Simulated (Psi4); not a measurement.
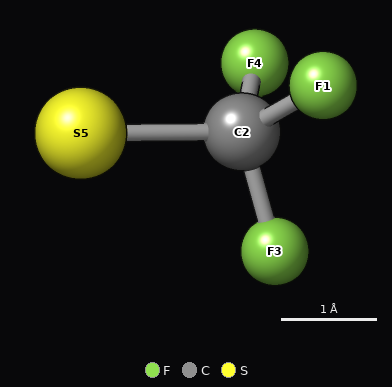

*The structure (ball-and-stick view, seen at a tilt; atoms are numbered from 1 in the order of the input).*

Bond lengths as drawn: C–F 1.33 Å and C–S 1.80 Å.

# Run report: CF3S, single-point calculation

- system: CF3S, multiplicity 2
- method: PBE/def2-TZVPP, UKS (Psi4 1.11)

The geometry comes from this level: PBE0-D4/def2-TZVP.

## Input (cf3s.py)
```python
import psi4

psi4.set_memory('1600 MB')
psi4.set_num_threads(1)
psi4.core.set_output_file('cf3s.out', False)

mol = psi4.geometry("""
0 2
F      0.248000     0.105000     1.332100
C      0.016900    -0.077100     0.034200
F     -1.219000    -0.558300    -0.109200
F      0.877600    -0.998800    -0.391000
S      0.126400     1.455500    -0.907500
symmetry c1
""")

psi4.set_options({
    'basis': 'def2-TZVPP',
    'reference': 'uks',
    'scf_type': 'df',
    'guess': 'sap',
})

e_tot = psi4.energy("PBE")
print(f'PBE energy: {e_tot:.10f} Eh')
for k, v in sorted(psi4.core.scalar_variables().items()):
    print(f'{k:45s} {v:18.10f}')
```

Command:
```bash
python cf3s.py
```

## Log
```
=> Loading Basis Set <=

    Name: DEF2-TZVPP
    Role: ORBITAL
    Keyword: BASIS

         ---------------------------------------------------------
                                   SCF
                              UKS Reference
                        1 Threads,   1525 MiB Core
         ---------------------------------------------------------

  ==> Geometry <==

    Molecular point group: c1
    Full point group: C1

    Geometry (in Angstrom), charge = 0, multiplicity = 2:

       Center              X                  Y                   Z               Mass
    ------------   -----------------  -----------------  -----------------  -----------------
         F            0.223540403536    -0.073499096375     1.458868621634    18.998403162730
         C           -0.007559596464    -0.255599096375     0.160968621634    12.000000000000
         F           -1.243459596464    -0.736799096375     0.017568621634    18.998403162730
         F            0.853140403536    -1.177299096375    -0.264231378366    18.998403162730
         S            0.101940403536     1.277000903625    -0.780731378366    31.972071174400

  Running in c1 symmetry.

  Rotational constants: A =      0.19153  B =      0.11146  C =      0.11078 [cm^-1]
  Rotational constants: A =   5741.86261  B =   3341.39065  C =   3320.95208 [MHz]
  Nuclear repulsion =  240.340356560442814

  Charge       = 0
  Multiplicity = 2
  Electrons    = 49
  Nalpha       = 25
  Nbeta        = 24

  ==> Algorithm <==

  SCF Algorithm Type is DF.
  DIIS enabled.
  MOM disabled.
  Fractional occupation disabled.
  Guess Type is SAP.
  Energy threshold   = 1.00e-06
  Density threshold  = 1.00e-06
  Integral threshold = 1.00e-12

  ==> Primary Basis <==

  Basis Set: DEF2-TZVPP
    Blend: DEF2-TZVPP
    Number of shells: 58
    Number of basis functions: 166
    Number of Cartesian functions: 192
    Spherical Harmonics?: true
    Max angular momentum: 3

  ==> DFT Potential <==

   => LibXC <=

    Version 7.1.2

   => Composite Functional: PBE <=

    PBE GGA Exchange-Correlation Functional

    Deriv               =              1
    GGA                 =           TRUE
    Meta                =          FALSE

    Exchange Hybrid     =          FALSE
    MP2 Hybrid          =          FALSE

   => Exchange Functionals <=

    1.0000     XC_GGA_X_PBE

   => Correlation Functionals <=

    1.0000     XC_GGA_C_PBE

   => LibXC Density Thresholds  <==

    XC_GGA_C_PBE:  1.00E-12
    XC_GGA_X_PBE:  1.00E-15

   => Molecular Quadrature <=

    Radial Scheme          =       TREUTLER
    Pruning Scheme         =           NONE
    Nuclear Scheme         =       TREUTLER

    Blocking Scheme        =         OCTREE
    BS radius alpha        =              1
    Pruning alpha          =              1
    Radial Points          =             75
    Spherical Points       =            302
    Total Points           =         108195
    Total Blocks           =            894
    Max Points             =            256
    Max Functions          =            160
    Weights Tolerance      =       1.00E-15

   => Loading Basis Set <=

    Name: (DEF2-TZVPP AUX)
    Role: JKFIT
    Keyword: DF_BASIS_SCF

  ==> Integral Setup <==

  DFHelper Memory: AOs need 0.093 GiB; user supplied 0.733 GiB.
  SCF_SUBTYPE=INCORE selected. In-core MEM_DF algorithm will be used.
  Using in-core AOs.

  ==> MemDFJK: Density-Fitted J/K Matrices <==

    J tasked:                   Yes
    K tasked:                    No
    wK tasked:                   No
    Memory [MiB]:               750
    Algorithm:                 Core
    Schwarz Cutoff:           1E-12
    Mask sparsity (%):       3.8322
    Fitting Condition:        1E-10

   => Auxiliary Basis Set <=

  Basis Set: (DEF2-TZVPP AUX)
    Blend: DEF2-UNIVERSAL-JKFIT
    Number of shells: 138
    Number of basis functions: 434
    Number of Cartesian functions: 523
    Spherical Harmonics?: true
    Max angular momentum: 4

  Cached 100.0% of DFT collocation blocks in 0.385 [GiB].

  Minimum eigenvalue in the overlap matrix is 1.7598522875E-03.
  Reciprocal condition number of the overlap matrix is 2.9313409282E-04.
    Using symmetric orthogonalization.

  ==> Pre-Iterations <==

  ==> SAP guess <==

   => Molecular Quadrature <=

    Radial Scheme          =       TREUTLER
    Pruning Scheme         =           NONE
    Nuclear Scheme         =       TREUTLER

    Blocking Scheme        =         OCTREE
    BS radius alpha        =              1
    Pruning alpha          =              1
    Radial Points          =             75
    Spherical Points       =            302
    Total Points           =         108195
    Total Blocks           =            894
    Max Points             =            256
    Max Functions          =            160
    Weights Tolerance      =       1.00E-15

   -------------------------------------------------------
    Irrep   Nso     Nmo     Nalpha   Nbeta   Ndocc  Nsocc
   -------------------------------------------------------
     A        166     166      25      24      24       1
   -------------------------------------------------------
    Total     166     166      25      24      24       1
   -------------------------------------------------------

  ==> Iterations <==

                           Total Energy        Delta E     RMS |[F,P]|

   @DF-UKS iter   1:  -733.81048775073987   -7.33810e+02   1.19655e-02 DIIS/ADIIS
   @DF-UKS iter   2:  -726.12047050872218    7.69002e+00   2.29172e-02 DIIS/ADIIS
   @DF-UKS iter   3:  -735.00378092236485   -8.88331e+00   6.83146e-03 DIIS/ADIIS
   @DF-UKS iter   4:  -735.27904959497153   -2.75269e-01   4.64342e-03 DIIS/ADIIS
   @DF-UKS iter   5:  -735.44900868956563   -1.69959e-01   4.46102e-04 DIIS/ADIIS
   @DF-UKS iter   6:  -735.45062742830498   -1.61874e-03   3.05640e-04 DIIS/ADIIS
   @DF-UKS iter   7:  -735.45123355032979   -6.06122e-04   1.46077e-04 DIIS/ADIIS
   @DF-UKS iter   8:  -735.45141437918039   -1.80829e-04   1.51761e-05 DIIS
   @DF-UKS iter   9:  -735.45141674331558   -2.36414e-06   2.97411e-06 DIIS
   @DF-UKS iter  10:  -735.45141684627572   -1.02960e-07   1.26232e-06 DIIS
   @DF-UKS iter  11:  -735.45141686371824   -1.74425e-08   3.67549e-07 DIIS
  Energy and wave function converged.

  ==> Post-Iterations <==

   Electrons on quadrature grid:
      Nalpha   =   24.9999998916 ; deviation = -1.084e-07
      Nbeta    =   24.0000005207 ; deviation = 5.207e-07
      Ntotal   =   49.0000004123 ; deviation = 4.123e-07

   @Spin Contamination Metric:   3.885537261E-03
   @S^2 Expected:                7.500000000E-01
   @S^2 Observed:                7.538855373E-01
   @S   Expected:                5.000000000E-01
   @S   Observed:                5.000000000E-01

    Orbital Energies [Eh]
    ---------------------

    Alpha Occupied:

       1A    -88.102550     2A    -24.316616     3A    -24.308414
       4A    -24.308409     5A    -10.159035     6A     -7.726877
       7A     -5.754042     8A     -5.746191     9A     -5.735485
      10A     -1.241322    11A     -1.154890    12A     -1.148527
      13A     -0.739650    14A     -0.631515    15A     -0.563096
      16A     -0.558615    17A     -0.502982    18A     -0.432647
      19A     -0.431418    20A     -0.402491    21A     -0.394959
      22A     -0.371003    23A     -0.348481    24A     -0.300782
      25A     -0.258820

    Alpha Virtual:

      26A     -0.030232    27A      0.062209    28A      0.070863
      29A      0.079417    30A      0.131663    31A      0.183666
      32A      0.189576    33A      0.199072    34A      0.237274
      35A      0.245441    36A      0.250601    37A      0.260308
      38A      0.272937    39A      0.329593    40A      0.346646
      41A      0.448273    42A      0.459012    43A      0.462005
      44A      0.467628    45A      0.581082    46A      0.585527
      47A      0.628631    48A      0.709300    49A      0.713426
      50A      0.720314    51A      0.780733    52A      0.846301
      53A      0.853802    54A      0.857237    55A      0.859699
      56A      0.880850    57A      0.894183    58A      0.926012
      59A      0.936134    60A      1.323751    61A      1.331936
      62A      1.351151    63A      1.373193    64A      1.401051
      65A      1.413923    66A      1.496463    67A      1.502980
      68A      1.510470    69A      1.523789    70A      1.593021
      71A      1.607484    72A      1.632433    73A      1.668152
      74A      1.705321    75A      1.773375    76A      1.782915
      77A      1.815362    78A      1.818839    79A      1.915514
      80A      1.930954    81A      2.019360    82A      2.060399
      83A      2.197050    84A      2.199642    85A      2.220615
      86A      2.222880    87A      2.364772    88A      2.402228
      89A      2.408821    90A      2.435160    91A      2.549240
      92A      2.554114    93A      2.766870    94A      2.926093
      95A      2.928842    96A      2.976011    97A      3.056149
      98A      3.066489    99A      3.081389   100A      3.081597
     101A      3.147250   102A      3.211111   103A      3.285607
     104A      3.287848   105A      3.502703   106A      3.589066
     107A      3.591254   108A      3.629670   109A      3.654095
     110A      3.698264   111A      3.727248   112A      3.786776
     113A      3.798215   114A      3.821756   115A      4.711161
     116A      5.029028   117A      5.056810   118A      6.488702
     119A      6.489235   120A      6.551573   121A      6.573991
     122A      6.634444   123A      6.670649   124A      6.674092
     125A      6.676812   126A      6.677339   127A      6.679040
     128A      6.680311   129A      6.689908   130A      6.690541
     131A      6.717188   132A      6.802403   133A      6.805398
     134A      6.809696   135A      6.881526   136A      6.885822
     137A      6.969213   138A      7.150431   139A      7.152868
     140A      7.195222   141A      7.355960   142A      7.404270
     143A      7.413330   144A      8.082633   145A      8.090646
     146A      8.125530   147A      8.236919   148A      8.246184
     149A      8.250693   150A      8.508554   151A      8.537643
     152A      8.540296   153A      8.610662   154A      8.632626
     155A      8.659776   156A      8.722275   157A      8.791455
     158A      8.795166   159A      8.860870   160A      8.882586
     161A      9.052975   162A     18.625307   163A     22.351192
     164A     56.514759   165A     56.519410   166A     56.610539

    Beta Occupied:

       1A    -88.097717     2A    -24.315428     3A    -24.308163
       4A    -24.308157     5A    -10.159450     6A     -7.722209
       7A     -5.743189     8A     -5.740564     9A     -5.732605
      10A     -1.240443    11A     -1.153241    12A     -1.148082
      13A     -0.721142    14A     -0.623604    15A     -0.561529
      16A     -0.558441    17A     -0.490951    18A     -0.430834
      19A     -0.430364    20A     -0.398568    21A     -0.394199
      22A     -0.370300    23A     -0.341168    24A     -0.246705

    Beta Virtual:

      25A     -0.230716    26A     -0.015411    27A      0.071949
      28A      0.074625    29A      0.082170    30A      0.137091
      31A      0.184085    32A      0.198470    33A      0.200358
      34A      0.263085    35A      0.267503    36A      0.279374
      37A      0.286310    38A      0.294424    39A      0.350283
      40A      0.356020    41A      0.458596    42A      0.461898
      43A      0.464069    44A      0.474250    45A      0.586474
      46A      0.588998    47A      0.628801    48A      0.711572
      49A      0.713627    50A      0.736941    51A      0.786043
      52A      0.849183    53A      0.856945    54A      0.860939
      55A      0.869731    56A      0.882307    57A      0.895617
      58A      0.933397    59A      0.939140    60A      1.354068
      61A      1.367105    62A      1.373480    63A      1.405795
      64A      1.410078    65A      1.419449    66A      1.512704
      67A      1.520150    68A      1.526842    69A      1.579847
      70A      1.623550    71A      1.640150    72A      1.649903
      73A      1.713857    74A      1.723993    75A      1.784392
      76A      1.791049    77A      1.820339    78A      1.821724
      79A      1.918990    80A      1.950263    81A      2.019783
      82A      2.066066    83A      2.199770    84A      2.201098
      85A      2.222581    86A      2.224254    87A      2.376106
      88A      2.404210    89A      2.409876    90A      2.436209
      91A      2.550124    92A      2.558471    93A      2.770491
      94A      2.924969    95A      2.929380    96A      2.976489
      97A      3.057812    98A      3.067063    99A      3.081651
     100A      3.084728   101A      3.148099   102A      3.215238
     103A      3.285871   104A      3.294596   105A      3.502937
     106A      3.590004   107A      3.591330   108A      3.630364
     109A      3.654093   110A      3.699137   111A      3.729872
     112A      3.787238   113A      3.799273   114A      3.822036
     115A      4.711615   116A      5.029435   117A      5.058324
     118A      6.503615   119A      6.507705   120A      6.567349
     121A      6.575578   122A      6.635219   123A      6.672967
     124A      6.675605   125A      6.678088   126A      6.678328
     127A      6.679619   128A      6.682414   129A      6.691498
     130A      6.692193   131A      6.721517   132A      6.804042
     133A      6.806403   134A      6.811863   135A      6.881921
     136A      6.887097   137A      6.971130   138A      7.152842
     139A      7.153349   140A      7.196251   141A      7.356979
     142A      7.405186   143A      7.413714   144A      8.085127
     145A      8.091885   146A      8.127290   147A      8.239325
     148A      8.247273   149A      8.253216   150A      8.509373
     151A      8.539311   152A      8.548868   153A      8.614870
     154A      8.658611   155A      8.664366   156A      8.723514
     157A      8.793210   158A      8.795745   159A      8.862092
     160A      8.886135   161A      9.061703   162A     18.636106
     163A     22.350862   164A     56.515056   165A     56.520476
     166A     56.611117

    Final Occupation by Irrep:
              A
    DOCC [    24 ]
    SOCC [     1 ]
    NA   [    25 ]
    NB   [    24 ]

  @DF-UKS Final Energy:  -735.45141686371824

   => Energetics <=

    Nuclear Repulsion Energy =            240.3403565604428138
    One-Electron Energy =               -1496.6453033143088760
    Two-Electron Energy =                 582.8444283063910234
    DFT Exchange-Correlation Energy =     -61.9908984162432688
    Empirical Dispersion Energy =           0.0000000000000000
    VV10 Nonlocal Energy =                  0.0000000000000000
    Total Energy =                       -735.4514168637182365

  UHF NO Occupations:
  HONO-2 :   23  A 1.9997644
  HONO-1 :   24  A 1.9985343
  HONO-0 :   25  A 1.0000000
  LUNO+0 :   26  A 0.0014657
  LUNO+1 :   27  A 0.0002356
  LUNO+2 :   28  A 0.0001922
  LUNO+3 :   29  A 0.0000432

Computation Completed

Properties will be evaluated at   0.000000,   0.000000,   0.000000 [a0]

Properties computed using the SCF density matrix

 Multipole Moments:

 ------------------------------------------------------------------------------------
     Multipole            Electronic (a.u.)      Nuclear  (a.u.)        Total (a.u.)
 ------------------------------------------------------------------------------------

 L = 1.  Multiply by 2.5417464519 to convert [e a0] to [Debye]
 Dipole X            :         -0.1403527            0.1600216            0.0196689
 Dipole Y            :         -1.6886726            1.9087071            0.2200345
 Dipole Z            :          1.0304578           -1.1641422           -0.1336844
 Magnitude           :                                                    0.2582122

 ------------------------------------------------------------------------------------

	total time  =         11 seconds =       0.18 minutes
```

## Standard output
```
PBE energy: -735.4514168637 Eh
CURRENT ENERGY                                   -735.4514168637
CURRENT REFERENCE ENERGY                         -735.4514168637
DD SOLVATION ENERGY                                 0.0000000000
DFT FUNCTIONAL TOTAL ENERGY                      -735.4514168637
DFT TOTAL ENERGY                                 -735.4514168637
DFT VV10 ENERGY                                     0.0000000000
DFT XC ENERGY                                     -61.9908984162
GRID ELECTRONS ALPHA                               24.9999998916
GRID ELECTRONS BETA                                24.0000005207
GRID ELECTRONS TOTAL                               49.0000004123
NUCLEAR REPULSION ENERGY                          240.3403565604
ONE-ELECTRON ENERGY                             -1496.6453033143
PCM POLARIZATION ENERGY                             0.0000000000
PE ENERGY                                           0.0000000000
SCF ITERATION ENERGY                             -735.4514168637
SCF ITERATIONS                                     11.0000000000
SCF TOTAL ENERGY                                 -735.4514168637
TWO-ELECTRON ENERGY                               582.8444283064
XC GRID RADIAL POINTS                              75.0000000000
XC GRID SPHERICAL POINTS                          302.0000000000
XC GRID TOTAL POINTS                           108195.0000000000
```

## Summary

| quantity | value |
| --- | --- |
| outcome | converged |
| total energy | −735.451417 hartree |
| basis functions | 166 |
| ⟨S²⟩ | 0.754 |
| dipole moment | 0.66 D |
| hardware | 1 thread of Intel Xeon (Sapphire Rapids), 64 GiB of memory available, shared host |
| wall time | 12 s |
| peak memory | 0.69 GiB |
